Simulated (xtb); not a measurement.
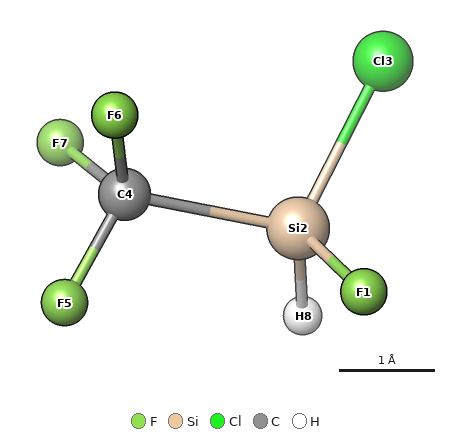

*The input geometry (ball-and-stick view, seen at a tilt; atoms are numbered from 1 in the order of the input).*

Run report: CHClF$_{4}$Si, polarizability calculation

System: CHClF$_{4}$Si.
Method: PTB (xtb 6.7.1 later snapshot).

The geometry comes from this level: PBE0-D4/def2-TZVP.

The input (struc.xyz):
```
8
start
F     -0.907100    -1.841800     0.301900
Si     0.308100    -0.905700    -0.083400
Cl     1.784200    -1.085500     1.282600
C     -0.346300     0.906000    -0.029300
F     -1.358300     1.069700    -0.898800
F     -0.795300     1.261400     1.179900
F      0.618300     1.774800    -0.374400
H      0.788500    -1.236000    -1.434300
```

File .CHRG:
```
0
```

File .UHF:
```
0
```

Run on 1 thread of Arm Neoverse N1, 24 GiB of memory available, shared host.

Command:
```bash
xtb struc.xyz --ptb --alpha --parallel 1 > run.log 2> xtb.err
```

Log:
```
* xtb version 6.7.1
   ID    Z sym.   atoms
    1    9 F      1, 5-7
    2   14 Si     2
    3   17 Cl     3
    4    6 C      4
    5    1 H      8

           -------------------------------------------------
          |                Calculation Setup                |
           -------------------------------------------------

          program call               : xtb struc.xyz --ptb --alpha --parallel 1
          coordinate file            : struc.xyz
          omp threads                :                     1

           -------------------------------------------------
          |                      P T B                      |
           -------------------------------------------------

                              @@@ @

          ...................................................
          :                      SETUP                      :
          :.................................................:
          :  # atomic orbitals                  96          :
          :  # shells                           38          :
          :  # electrons                        44          :
          :  # open shells                       0          :
          :  max. iterations                     2          :
          :  Hamiltonian                       PTB          :
          :  PC potential                    false          :
          :  electronic temp.          300.0000000     K    :
          :  -> integral cutoff          0.2500000E+02      :
          :  verbosity level                     2          :
          ...................................................

          --- Calculation progress: ---
              1st iteration...
              2nd iteration...
          --- Two-step SCF done. ---

           -------------------------------------------------
          |                Property Printout                |
           -------------------------------------------------

    * Orbital Energies and Occupations

         #    Occupation            Energy/Eh            Energy/eV
      -------------------------------------------------------------
         1        2.0000           -1.5484075             -42.1343
       ...           ...                  ...                  ...
        10        2.0000           -0.7141700             -19.4336
        11        2.0000           -0.6277583             -17.0822
        12        2.0000           -0.6179304             -16.8147
        13        2.0000           -0.5946005             -16.1799
        14        2.0000           -0.5920289             -16.1099
        15        2.0000           -0.5735711             -15.6077
        16        2.0000           -0.5512511             -15.0003
        17        2.0000           -0.5501641             -14.9707
        18        2.0000           -0.5428717             -14.7723
        19        2.0000           -0.4881151             -13.2823
        20        2.0000           -0.4713804             -12.8269
        21        2.0000           -0.4528522             -12.3227
        22        2.0000           -0.3983771             -10.8404 (HOMO)
        23                          0.0800773               2.1790 (LUMO)
        24                          0.1122967               3.0557
        25                          0.1310416               3.5658
        26                          0.1481511               4.0314
        27                          0.1781668               4.8482
        28                          0.2281293               6.2077
        29                          0.2385841               6.4922
        30                          0.2676089               7.2820
        31                          0.2729727               7.4280
        32                          0.2989211               8.1341
        33                          0.3431310               9.3371
       ...                                ...                  ...
        96                        228.2681774            6211.4933
      -------------------------------------------------------------
                  HL-Gap            0.4784544 Eh           13.0194 eV
             Fermi-level            0.0000000 Eh            0.0000 eV

    * Atomic partial charges (q)     Shell populations (p)
    ------------------------------------------------------------------------------------
      #  sym   q                     1          2          3          4          5
    ------------------------------------------------------------------------------------
      1  F    -0.30199               1.32782    0.47518    3.95719    1.52679    0.01501
      2  Si    0.72800               0.60761    0.14867    1.47944    0.35599    0.68028
      3  Cl   -0.09504               1.31934    0.51132    4.07023    1.15875    0.03540
      4  C    -0.02028               0.53379    0.23765    1.88511    0.61742    0.74631
      5  F    -0.08263               1.27977    0.45115    3.94834    1.33845    0.06491
      6  F    -0.07569               1.27772    0.44872    3.94732    1.33612    0.06581
      7  F    -0.08785               1.27923    0.45050    3.95358    1.33931    0.06523
      8  H    -0.06451               0.76692    0.23666    0.06094
    ------------------------------------------------------------------------------------
      total:   0.00000

Wiberg/Mayer (AO) data.
largest (>0.10) Wiberg bond orders for each atom

 ---------------------------------------------------------------------------
     #   Z sym  total        # sym  WBO       # sym  WBO       # sym  WBO
 ---------------------------------------------------------------------------
     1   9      1.118 --     2      1.037
     2  14      3.774 --     1      1.037     3      0.941     8      0.927
                             4      0.854
     3  17      1.023 --     2      0.941
     4   6      4.165 --     6      1.104     7      1.090     5      1.089
                             2      0.854
     5   9      1.172 --     4      1.089
     6   9      1.188 --     4      1.104
     7   9      1.177 --     4      1.090
     8   1      1.037 --     2      0.927
 ---------------------------------------------------------------------------

Topologies differ in total number of bonds
Writing topology from bond orders to xtbtopo.mol

 --------------------------------------
    Molecular dipole moment (a.u.)
    X        Y        Z
 --------------------------------------
    0.4066  -0.3858  -0.2343
 --------------------------------------
    Total dipole moment (a.u. / Debye):
    0.6075   1.5442

 --------------------------------------
    Molecular quadrupole tensor: (a.u.)
         X         Y         Z
    X   -0.1840
    Y   -4.1922   -0.9562
    Z   -2.8367    3.4768    1.1402

 --------------------------------------
    Numerical polarizability tensor: (a.u.)
         X         Y         Z
    X   44.3369   -1.1285    4.7444
    Y   -1.1285   37.6132   -0.5504
    Z    4.7444   -0.5504   44.0132
 --------------------------------------
    Total isotropic dipole polarizability (a.u. / Å³):
   41.9878   6.2219

------------------------------------------------------------------------
------------------------------------------------------------------------
 total:
 *  cpu-time:     0 d,  0 h,  0 min,  0.059 sec
 * ratio c/w:     1.000 speedup
 SCF:
 *  cpu-time:     0 d,  0 h,  0 min,  0.058 sec
 * ratio c/w:     1.000 speedup
```

Standard error:
```
normal termination of xtb
```

Key numbers:

```tsv
quantity	value
outcome	converged
electrons treated	44
HOMO	−10.84 eV
LUMO	2.18 eV
dipole moment	1.54 D
peak memory	0.077 GiB
```
